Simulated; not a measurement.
## Run report: AlH3S2O, molecular dynamics (part 1 of 3)

The run: molecular dynamics of AlH3S2O. Method and program: RKS r2SCANh-D4/def2-SVP.

It belongs to a series of runs on one base structure; here: dynamics from the highest image of the converged band.

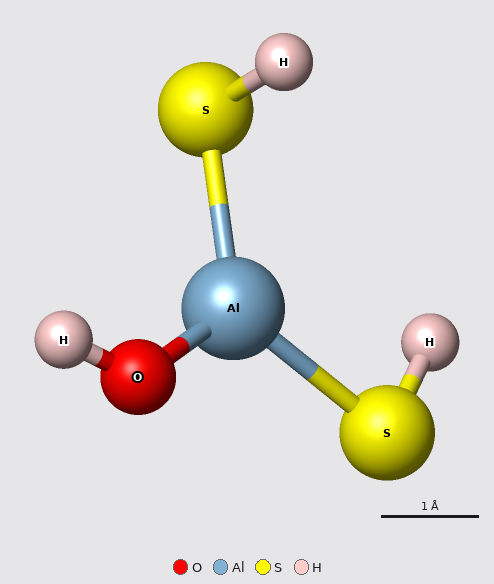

*The input geometry (ball-and-stick view, seen at a tilt). Sticks mark near contacts.*

Bond lengths as drawn: Al–O 1.69 Å, Al–S 2.17 to 2.20 Å, H–O 0.96 Å and H–S 1.35 Å.

Summary

| quantity | value |
| --- | --- |
| outcome | finished |
| mean temperature over the second half | 99 K |
| trajectory | 200 steps, 100 fs |
| ensemble | nve |
| temperature in the input | 100.0 K |
| time step | 0.5 fs |
| potential energy (last step) | −30353.7645 eV |
| mean-field energy (last step) | −30353.7205 eV |
| largest force (length of the vector) (last step) | 0.796 eV/Å |
| hardware | 2 threads of Intel Xeon (Granite Rapids), 16 GiB of memory available, shared host |
| wall time | 4.1 min (CPU time 8 min) |
| peak memory | 0.22 GiB |

Notes

So short a trajectory is not equilibrated.

Input
```yaml
crystal:
  periodic: [false, false, false]
  atoms:
    - { symbol: O, position_ang: [-1.855439, 0.114646, 0.4563] }
    - { symbol: Al, position_ang: [-0.203362, -0.140147, 0.193832] }
    - { symbol: S, position_ang: [1.018378, -0.036616, 1.987082] }
    - { symbol: S, position_ang: [0.667627, -0.546119, -1.788469] }
    - { symbol: H, position_ang: [-2.556993, 0.073724, -0.194242] }
    - { symbol: H, position_ang: [2.154408, -0.309268, 1.311387] }
    - { symbol: H, position_ang: [0.836681, 0.775781, -2.01159] }
basis:
  gaussian: { orbitals: def2-SVP }
hamiltonian:
  xc: r2scanh
  dispersion: d4
md:
  timestep: 0.5
  n_steps: 200
  ensemble: nve
  temperature: 100.0
  initial_velocities: maxwell_boltzmann
  seed: 11090
```

Run as:
```bash
dft run input.yaml --threads 2 --pin off --max-ram 3072MiB --backend cpu --events-out ev --progress --plain --runs-dir out
```

Log
```
Engine: dft, x86_64-unknown-linux-gnu
Functional definition: r2SCANh
  parameter a = 0.1
  parameter k0 = 0.174
  parameter k1 = 0.065
  parameter a1 = 4.9479
  exchange = (1 - a)*r2scan_x(k0 = k0, k1 = k1, a1 = a1) + a*exact_x
  correlation = r2scan_c
817 factors; integrals over basis functions are off by at most 3.8e-4 eV
mean field evaluation 1: about -30348.2565 eV, gradient 5.4e1 eV
mean field evaluation 2: about -30326.4233 eV, gradient 1.1e2 eV
mean field evaluation 4: about -30353.5939 eV, gradient 5.0e0 eV
mean field evaluation 8: about -30353.6584 eV, gradient 5.6e-2 eV
mean field -30353.65845847 eV, -1115.4763739002 hartree, gradient 3.1e-5 eV, S^2 0.000000; 0 other end points of the search recorded, 0 dependent functions left out
the calculation of the forces begins
reference -30353.65846782 eV, -1115.4763742435 hartree; 28, 28 occupied and 55, 55 virtual orbitals, 817 factors
md step     0: t =     0.00 fs  T =   100.0 K  F+E_penalty+E_count = -30353.70230679 eV  E_kin = 0.064630 eV  conserved = -30353.63767679 eV  (25 SCF iters)
these checks for a lower state are left out or cut short: starts, cluster_reference, orbital_swaps, neighbouring_geometries, increment
817 factors; integrals over basis functions are off by at most 3.8e-4 eV
mean field evaluation 16: about -30353.6589 eV, gradient 7.5e-1 eV
mean field -30353.65540682 eV, -1115.4762617542 hartree, gradient 5.0e-5 eV, S^2 0.000000; 0 other end points of the search recorded, 0 dependent functions left out
the calculation of the forces begins
reference -30353.65541616 eV, -1115.4762620971 hartree; 28, 28 occupied and 55, 55 virtual orbitals, 817 factors
md step     1: t =     0.50 fs  T =    95.3 K  F+E_penalty+E_count = -30353.69925596 eV  E_kin = 0.061619 eV  conserved = -30353.63763736 eV  (26 SCF iters)
[... from here on the SCF iterations and repeated set-up lines of each step are left out, up to the last step ...]
md step     2: t =     1.00 fs  T =    82.9 K  F+E_penalty+E_count = -30353.69103232 eV  E_kin = 0.053553 eV  conserved = -30353.63747894 eV  (26 SCF iters)
md step     3: t =     1.50 fs  T =    66.4 K  F+E_penalty+E_count = -30353.68019405 eV  E_kin = 0.042938 eV  conserved = -30353.63725561 eV  (26 SCF iters)
md step     4: t =     2.00 fs  T =    51.4 K  F+E_penalty+E_count = -30353.67026784 eV  E_kin = 0.033213 eV  conserved = -30353.63705512 eV  (26 SCF iters)
md step     5: t =     2.50 fs  T =    42.5 K  F+E_penalty+E_count = -30353.66439373 eV  E_kin = 0.027437 eV  conserved = -30353.63695693 eV  (22 SCF iters)
md step     6: t =     3.00 fs  T =    42.0 K  F+E_penalty+E_count = -30353.66411260 eV  E_kin = 0.027121 eV  conserved = -30353.63699198 eV  (23 SCF iters)
md step     7: t =     3.50 fs  T =    49.1 K  F+E_penalty+E_count = -30353.66889541 eV  E_kin = 0.031764 eV  conserved = -30353.63713117 eV  (26 SCF iters)
md step     8: t =     4.00 fs  T =    60.8 K  F+E_penalty+E_count = -30353.67658382 eV  E_kin = 0.039276 eV  conserved = -30353.63730743 eV  (26 SCF iters)
md step     9: t =     4.50 fs  T =    72.7 K  F+E_penalty+E_count = -30353.68441261 eV  E_kin = 0.046960 eV  conserved = -30353.63745293 eV  (26 SCF iters)
md step    10: t =     5.00 fs  T =    81.3 K  F+E_penalty+E_count = -30353.69005449 eV  E_kin = 0.052527 eV  conserved = -30353.63752779 eV  (26 SCF iters)
md step    11: t =     5.50 fs  T =    84.7 K  F+E_penalty+E_count = -30353.69224717 eV  E_kin = 0.054719 eV  conserved = -30353.63752826 eV  (26 SCF iters)
md step    12: t =     6.00 fs  T =    82.6 K  F+E_penalty+E_count = -30353.69086907 eV  E_kin = 0.053391 eV  conserved = -30353.63747769 eV  (26 SCF iters)
md step    13: t =     6.50 fs  T =    76.1 K  F+E_penalty+E_count = -30353.68660298 eV  E_kin = 0.049195 eV  conserved = -30353.63740752 eV  (26 SCF iters)
md step    14: t =     7.00 fs  T =    66.7 K  F+E_penalty+E_count = -30353.68046388 eV  E_kin = 0.043123 eV  conserved = -30353.63734133 eV  (26 SCF iters)
md step    15: t =     7.50 fs  T =    55.9 K  F+E_penalty+E_count = -30353.67344304 eV  E_kin = 0.036157 eV  conserved = -30353.63728595 eV  (26 SCF iters)
md step    16: t =     8.00 fs  T =    45.1 K  F+E_penalty+E_count = -30353.66640466 eV  E_kin = 0.029172 eV  conserved = -30353.63723268 eV  (26 SCF iters)
md step    17: t =     8.50 fs  T =    35.6 K  F+E_penalty+E_count = -30353.66020944 eV  E_kin = 0.023040 eV  conserved = -30353.63716944 eV  (26 SCF iters)
md step    18: t =     9.00 fs  T =    29.1 K  F+E_penalty+E_count = -30353.65587946 eV  E_kin = 0.018782 eV  conserved = -30353.63709736 eV  (23 SCF iters)
md step    19: t =     9.50 fs  T =    27.1 K  F+E_penalty+E_count = -30353.65455333 eV  E_kin = 0.017512 eV  conserved = -30353.63704135 eV  (26 SCF iters)
md step    20: t =    10.00 fs  T =    31.0 K  F+E_penalty+E_count = -30353.65708801 eV  E_kin = 0.020046 eV  conserved = -30353.63704187 eV  (23 SCF iters)
md step    21: t =    10.50 fs  T =    40.7 K  F+E_penalty+E_count = -30353.66344372 eV  E_kin = 0.026316 eV  conserved = -30353.63712821 eV  (23 SCF iters)
md step    22: t =    11.00 fs  T =    54.1 K  F+E_penalty+E_count = -30353.67225659 eV  E_kin = 0.034965 eV  conserved = -30353.63729131 eV  (26 SCF iters)
md step    23: t =    11.50 fs  T =    67.3 K  F+E_penalty+E_count = -30353.68099827 eV  E_kin = 0.043519 eV  conserved = -30353.63747959 eV  (26 SCF iters)
md step    24: t =    12.00 fs  T =    76.1 K  F+E_penalty+E_count = -30353.68677862 eV  E_kin = 0.049156 eV  conserved = -30353.63762250 eV  (26 SCF iters)
md step    25: t =    12.50 fs  T =    77.0 K  F+E_penalty+E_count = -30353.68743715 eV  E_kin = 0.049773 eV  conserved = -30353.63766402 eV  (26 SCF iters)
md step    26: t =    13.00 fs  T =    69.4 K  F+E_penalty+E_count = -30353.68241169 eV  E_kin = 0.044827 eV  conserved = -30353.63758500 eV  (26 SCF iters)
md step    27: t =    13.50 fs  T =    55.1 K  F+E_penalty+E_count = -30353.67302749 eV  E_kin = 0.035619 eV  conserved = -30353.63740867 eV  (26 SCF iters)
md step    28: t =    14.00 fs  T =    38.6 K  F+E_penalty+E_count = -30353.66211645 eV  E_kin = 0.024923 eV  conserved = -30353.63719318 eV  (26 SCF iters)
md step    29: t =    14.50 fs  T =    24.9 K  F+E_penalty+E_count = -30353.65309272 eV  E_kin = 0.016079 eV  conserved = -30353.63701381 eV  (22 SCF iters)
md step    30: t =    15.00 fs  T =    18.3 K  F+E_penalty+E_count = -30353.64877300 eV  E_kin = 0.011836 eV  conserved = -30353.63693709 eV  (23 SCF iters)
md step    31: t =    15.50 fs  T =    20.7 K  F+E_penalty+E_count = -30353.65035532 eV  E_kin = 0.013364 eV  conserved = -30353.63699167 eV  (23 SCF iters)
md step    32: t =    16.00 fs  T =    30.7 K  F+E_penalty+E_count = -30353.65699441 eV  E_kin = 0.019843 eV  conserved = -30353.63715158 eV  (23 SCF iters)
md step    33: t =    16.50 fs  T =    44.7 K  F+E_penalty+E_count = -30353.66621245 eV  E_kin = 0.028866 eV  conserved = -30353.63734602 eV  (26 SCF iters)
md step    34: t =    17.00 fs  T =    58.0 K  F+E_penalty+E_count = -30353.67498211 eV  E_kin = 0.037487 eV  conserved = -30353.63749529 eV  (26 SCF iters)
md step    35: t =    17.50 fs  T =    67.1 K  F+E_penalty+E_count = -30353.68093862 eV  E_kin = 0.043386 eV  conserved = -30353.63755242 eV  (26 SCF iters)
md step    36: t =    18.00 fs  T =    70.5 K  F+E_penalty+E_count = -30353.68309889 eV  E_kin = 0.045576 eV  conserved = -30353.63752338 eV  (26 SCF iters)
md step    37: t =    18.50 fs  T =    68.6 K  F+E_penalty+E_count = -30353.68178884 eV  E_kin = 0.044336 eV  conserved = -30353.63745262 eV  (26 SCF iters)
md step    38: t =    19.00 fs  T =    62.8 K  F+E_penalty+E_count = -30353.67799883 eV  E_kin = 0.040614 eV  conserved = -30353.63738447 eV  (26 SCF iters)
md step    39: t =    19.50 fs  T =    54.8 K  F+E_penalty+E_count = -30353.67272574 eV  E_kin = 0.035392 eV  conserved = -30353.63733392 eV  (26 SCF iters)
md step    40: t =    20.00 fs  T =    45.6 K  F+E_penalty+E_count = -30353.66673932 eV  E_kin = 0.029452 eV  conserved = -30353.63728697 eV  (26 SCF iters)
md step    41: t =    20.50 fs  T =    36.4 K  F+E_penalty+E_count = -30353.66077541 eV  E_kin = 0.023551 eV  conserved = -30353.63722459 eV  (26 SCF iters)
md step    42: t =    21.00 fs  T =    28.9 K  F+E_penalty+E_count = -30353.65580820 eV  E_kin = 0.018662 eV  conserved = -30353.63714571 eV  (23 SCF iters)
md step    43: t =    21.50 fs  T =    24.7 K  F+E_penalty+E_count = -30353.65305958 eV  E_kin = 0.015988 eV  conserved = -30353.63707195 eV  (23 SCF iters)
md step    44: t =    22.00 fs  T =    25.7 K  F+E_penalty+E_count = -30353.65366487 eV  E_kin = 0.016629 eV  conserved = -30353.63703621 eV  (22 SCF iters)
md step    45: t =    22.50 fs  T =    32.6 K  F+E_penalty+E_count = -30353.65816306 eV  E_kin = 0.021097 eV  conserved = -30353.63706600 eV  (22 SCF iters)
md step    46: t =    23.00 fs  T =    44.7 K  F+E_penalty+E_count = -30353.66607003 eV  E_kin = 0.028900 eV  conserved = -30353.63717011 eV  (23 SCF iters)
md step    47: t =    23.50 fs  T =    59.4 K  F+E_penalty+E_count = -30353.67574919 eV  E_kin = 0.038418 eV  conserved = -30353.63733165 eV  (26 SCF iters)
md step    48: t =    24.00 fs  T =    73.0 K  F+E_penalty+E_count = -30353.68469157 eV  E_kin = 0.047183 eV  conserved = -30353.63750815 eV  (26 SCF iters)
md step    49: t =    24.50 fs  T =    81.3 K  F+E_penalty+E_count = -30353.69019648 eV  E_kin = 0.052556 eV  conserved = -30353.63764047 eV  (26 SCF iters)
md step    50: t =    25.00 fs  T =    81.4 K  F+E_penalty+E_count = -30353.69029987 eV  E_kin = 0.052628 eV  conserved = -30353.63767201 eV  (26 SCF iters)
md step    51: t =    25.50 fs  T =    72.8 K  F+E_penalty+E_count = -30353.68463894 eV  E_kin = 0.047063 eV  conserved = -30353.63757545 eV  (26 SCF iters)
md step    52: t =    26.00 fs  T =    58.0 K  F+E_penalty+E_count = -30353.67484104 eV  E_kin = 0.037467 eV  conserved = -30353.63737447 eV  (26 SCF iters)
md step    53: t =    26.50 fs  T =    41.7 K  F+E_penalty+E_count = -30353.66411753 eV  E_kin = 0.026973 eV  conserved = -30353.63714407 eV  (26 SCF iters)
md step    54: t =    27.00 fs  T =    29.6 K  F+E_penalty+E_count = -30353.65609082 eV  E_kin = 0.019112 eV  conserved = -30353.63697859 eV  (22 SCF iters)
md step    55: t =    27.50 fs  T =    25.4 K  F+E_penalty+E_count = -30353.65334821 eV  E_kin = 0.016405 eV  conserved = -30353.63694345 eV  (22 SCF iters)
md step    56: t =    28.00 fs  T =    30.0 K  F+E_penalty+E_count = -30353.65644731 eV  E_kin = 0.019405 eV  conserved = -30353.63704187 eV  (22 SCF iters)
md step    57: t =    28.50 fs  T =    41.2 K  F+E_penalty+E_count = -30353.66386589 eV  E_kin = 0.026646 eV  conserved = -30353.63721947 eV  (26 SCF iters)
md step    58: t =    29.00 fs  T =    54.8 K  F+E_penalty+E_count = -30353.67283100 eV  E_kin = 0.035433 eV  conserved = -30353.63739845 eV  (26 SCF iters)
md step    59: t =    29.50 fs  T =    66.5 K  F+E_penalty+E_count = -30353.68050911 eV  E_kin = 0.042992 eV  conserved = -30353.63751735 eV  (26 SCF iters)
md step    60: t =    30.00 fs  T =    73.4 K  F+E_penalty+E_count = -30353.68496076 eV  E_kin = 0.047408 eV  conserved = -30353.63755267 eV  (26 SCF iters)
md step    61: t =    30.50 fs  T =    74.3 K  F+E_penalty+E_count = -30353.68552372 eV  E_kin = 0.048007 eV  conserved = -30353.63751699 eV  (26 SCF iters)
md step    62: t =    31.00 fs  T =    69.9 K  F+E_penalty+E_count = -30353.68263961 eV  E_kin = 0.045196 eV  conserved = -30353.63744323 eV  (26 SCF iters)
md step    63: t =    31.50 fs  T =    61.9 K  F+E_penalty+E_count = -30353.67736623 eV  E_kin = 0.040002 eV  conserved = -30353.63736423 eV  (26 SCF iters)
md step    64: t =    32.00 fs  T =    52.0 K  F+E_penalty+E_count = -30353.67087912 eV  E_kin = 0.033580 eV  conserved = -30353.63729877 eV  (26 SCF iters)
md step    65: t =    32.50 fs  T =    41.7 K  F+E_penalty+E_count = -30353.66418339 eV  E_kin = 0.026936 eV  conserved = -30353.63724700 eV  (26 SCF iters)
md step    66: t =    33.00 fs  T =    32.4 K  F+E_penalty+E_count = -30353.65810711 eV  E_kin = 0.020911 eV  conserved = -30353.63719643 eV  (26 SCF iters)
md step    67: t =    33.50 fs  T =    25.3 K  F+E_penalty+E_count = -30353.65347822 eV  E_kin = 0.016341 eV  conserved = -30353.63713690 eV  (23 SCF iters)
md step    68: t =    34.00 fs  T =    21.9 K  F+E_penalty+E_count = -30353.65125636 eV  E_kin = 0.014180 eV  conserved = -30353.63707663 eV  (23 SCF iters)
md step    69: t =    34.50 fs  T =    23.7 K  F+E_penalty+E_count = -30353.65238329 eV  E_kin = 0.015336 eV  conserved = -30353.63704689 eV  (23 SCF iters)
md step    70: t =    35.00 fs  T =    31.3 K  F+E_penalty+E_count = -30353.65729640 eV  E_kin = 0.020210 eV  conserved = -30353.63708614 eV  (23 SCF iters)
md step    71: t =    35.50 fs  T =    43.5 K  F+E_penalty+E_count = -30353.66535378 eV  E_kin = 0.028143 eV  conserved = -30353.63721043 eV  (26 SCF iters)
md step    72: t =    36.00 fs  T =    57.6 K  F+E_penalty+E_count = -30353.67461332 eV  E_kin = 0.037221 eV  conserved = -30353.63739248 eV  (26 SCF iters)
md step    73: t =    36.50 fs  T =    69.2 K  F+E_penalty+E_count = -30353.68226975 eV  E_kin = 0.044701 eV  conserved = -30353.63756847 eV  (26 SCF iters)
md step    74: t =    37.00 fs  T =    74.2 K  F+E_penalty+E_count = -30353.68564232 eV  E_kin = 0.047974 eV  conserved = -30353.63766849 eV  (26 SCF iters)
md step    75: t =    37.50 fs  T =    70.6 K  F+E_penalty+E_count = -30353.68325358 eV  E_kin = 0.045605 eV  conserved = -30353.63764904 eV  (26 SCF iters)
md step    76: t =    38.00 fs  T =    58.8 K  F+E_penalty+E_count = -30353.67550015 eV  E_kin = 0.037990 eV  conserved = -30353.63750981 eV  (26 SCF iters)
md step    77: t =    38.50 fs  T =    42.3 K  F+E_penalty+E_count = -30353.66464014 eV  E_kin = 0.027345 eV  conserved = -30353.63729488 eV  (26 SCF iters)
md step    78: t =    39.00 fs  T =    26.3 K  F+E_penalty+E_count = -30353.65408914 eV  E_kin = 0.017010 eV  conserved = -30353.63707868 eV  (26 SCF iters)
md step    79: t =    39.50 fs  T =    15.9 K  F+E_penalty+E_count = -30353.64724838 eV  E_kin = 0.010307 eV  conserved = -30353.63694122 eV  (22 SCF iters)
md step    80: t =    40.00 fs  T =    14.4 K  F+E_penalty+E_count = -30353.64626523 eV  E_kin = 0.009329 eV  conserved = -30353.63693593 eV  (22 SCF iters)
md step    81: t =    40.50 fs  T =    21.9 K  F+E_penalty+E_count = -30353.65122178 eV  E_kin = 0.014159 eV  conserved = -30353.63706323 eV  (23 SCF iters)
md step    82: t =    41.00 fs  T =    35.4 K  F+E_penalty+E_count = -30353.66014224 eV  E_kin = 0.022875 eV  conserved = -30353.63726695 eV  (26 SCF iters)
md step    83: t =    41.50 fs  T =    50.1 K  F+E_penalty+E_count = -30353.66985846 eV  E_kin = 0.032398 eV  conserved = -30353.63746061 eV  (26 SCF iters)
md step    84: t =    42.00 fs  T =    61.5 K  F+E_penalty+E_count = -30353.67733053 eV  E_kin = 0.039759 eV  conserved = -30353.63757111 eV  (26 SCF iters)
md step    85: t =    42.50 fs  T =    66.8 K  F+E_penalty+E_count = -30353.68076437 eV  E_kin = 0.043190 eV  conserved = -30353.63757415 eV  (26 SCF iters)
md step    86: t =    43.00 fs  T =    65.8 K  F+E_penalty+E_count = -30353.67999706 eV  E_kin = 0.042498 eV  conserved = -30353.63749880 eV  (26 SCF iters)
md step    87: t =    43.50 fs  T =    59.8 K  F+E_penalty+E_count = -30353.67607597 eV  E_kin = 0.038675 eV  conserved = -30353.63740080 eV  (26 SCF iters)
md step    88: t =    44.00 fs  T =    51.2 K  F+E_penalty+E_count = -30353.67043814 eV  E_kin = 0.033116 eV  conserved = -30353.63732189 eV  (26 SCF iters)
md step    89: t =    44.50 fs  T =    41.8 K  F+E_penalty+E_count = -30353.66427837 eV  E_kin = 0.027009 eV  conserved = -30353.63726916 eV  (26 SCF iters)
md step    90: t =    45.00 fs  T =    32.8 K  F+E_penalty+E_count = -30353.65842406 eV  E_kin = 0.021200 eV  conserved = -30353.63722450 eV  (26 SCF iters)
md step    91: t =    45.50 fs  T =    25.4 K  F+E_penalty+E_count = -30353.65358654 eV  E_kin = 0.016416 eV  conserved = -30353.63717080 eV  (26 SCF iters)
md step    92: t =    46.00 fs  T =    20.9 K  F+E_penalty+E_count = -30353.65060663 eV  E_kin = 0.013496 eV  conserved = -30353.63711078 eV  (23 SCF iters)
md step    93: t =    46.50 fs  T =    20.6 K  F+E_penalty+E_count = -30353.65040946 eV  E_kin = 0.013343 eV  conserved = -30353.63706694 eV  (23 SCF iters)
md step    94: t =    47.00 fs  T =    25.7 K  F+E_penalty+E_count = -30353.65365951 eV  E_kin = 0.016591 eV  conserved = -30353.63706824 eV  (23 SCF iters)
md step    95: t =    47.50 fs  T =    35.9 K  F+E_penalty+E_count = -30353.66031479 eV  E_kin = 0.023180 eV  conserved = -30353.63713436 eV  (23 SCF iters)
md step    96: t =    48.00 fs  T =    49.6 K  F+E_penalty+E_count = -30353.66932694 eV  E_kin = 0.032063 eV  conserved = -30353.63726411 eV  (26 SCF iters)
md step    97: t =    48.50 fs  T =    63.8 K  F+E_penalty+E_count = -30353.67867117 eV  E_kin = 0.041240 eV  conserved = -30353.63743069 eV  (26 SCF iters)
md step    98: t =    49.00 fs  T =    74.6 K  F+E_penalty+E_count = -30353.68578138 eV  E_kin = 0.048197 eV  conserved = -30353.63758454 eV  (26 SCF iters)
md step    99: t =    49.50 fs  T =    78.4 K  F+E_penalty+E_count = -30353.68833499 eV  E_kin = 0.050669 eV  conserved = -30353.63766618 eV  (26 SCF iters)
md step   100: t =    50.00 fs  T =    73.6 K  F+E_penalty+E_count = -30353.68517498 eV  E_kin = 0.047546 eV  conserved = -30353.63762918 eV  (26 SCF iters)
md step   101: t =    50.50 fs  T =    61.2 K  F+E_penalty+E_count = -30353.67700476 eV  E_kin = 0.039538 eV  conserved = -30353.63746717 eV  (26 SCF iters)
md step   102: t =    51.00 fs  T =    45.2 K  F+E_penalty+E_count = -30353.66644403 eV  E_kin = 0.029213 eV  conserved = -30353.63723065 eV  (26 SCF iters)
```
